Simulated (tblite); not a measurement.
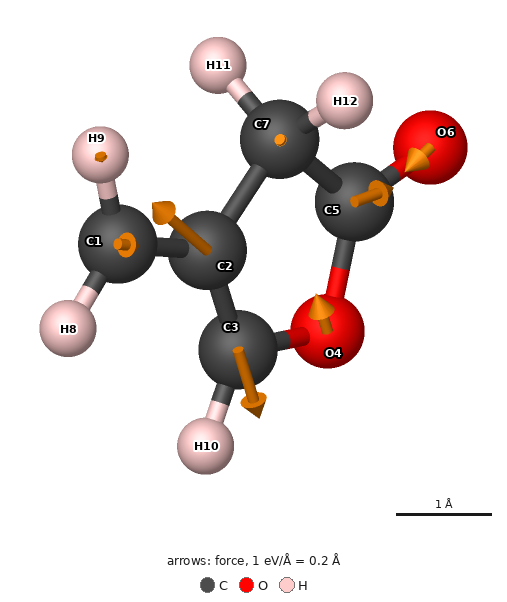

Starting geometry of C₅H₅O₂ (multiplicity 2) with the computed forces as orange arrows. Style: ball-and-stick. Shown from a free direction.

The calculation used GFN2-xTB geometry optimisation, gas phase in tblite. 

**What follows when this structure is relaxed?**

It isn't relaxed: the largest force vector, on C2, is 5.62 eV/Å. The final displacements follow the starting forces only in part (cosine between the two patterns 0.68). O4 moves most after the best rigid fit: 0.074 Å. Largest moves by element: O 0.074 Å, C 0.066 Å, H 0.052 Å. Among the contacts that change: C2–C3 1.304 → 1.391 Å, C1–C2 1.441 → 1.362 Å, O4–C5 1.396 → 1.363 Å, C3–O4 1.388 → 1.356 Å. Bond angles that change, for instance: C3–O4–C5 102.4° → 109.9°, H11–C7–H12 111.7° → 107.6°, O4–C5–C7 112.3° → 108.4°. After 17 geometry steps the energy has fallen by 10.0 kcal/mol.

Time and hardware: the GFN2-xTB geometry optimisation behind this (12 atoms in its input) took 0.06 s on one thread of Arm Neoverse V2, with a peak memory of 0.17 GiB. The host was shared with other jobs.
